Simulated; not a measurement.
# Heat capacity of Ge from its phonons

A single layer of Ge with a hexagonal cell, 0.7 Å from its lowest to its highest nuclei, with a = 4.043 Å in the plane. The phonons behind the curve were computed with PBE by linear response on a 3 × 3 × 1 mesh of wavevectors (a plane-wave cutoff of 420 eV and 12 × 12 × 1 k-points).

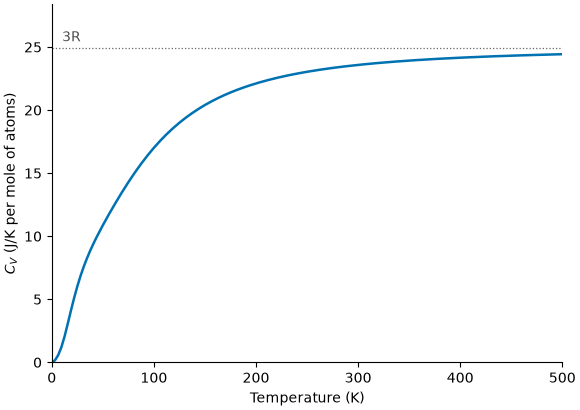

At 300 K the heat capacity is 23.5 J/K per mole of atoms, 94 % of the classical 3R = 24.9. Half of 3R is reached at 61 K and 90 % at 215 K. The highest phonon frequency is 281 cm⁻¹, which corresponds to 404 K: far below that temperature the stiffest modes are hardly excited. The calculation is harmonic and at constant volume, so a measured heat capacity at constant pressure lies somewhat higher at high temperature.

Cost of the run (DFPT phonons, PBE, Ge, 2 atoms, k-mesh 12×12×1, cutoff 420 eV, q-mesh 3×3×1): 65 s of wall time on 8 threads of Arm Neoverse V2, shared host.
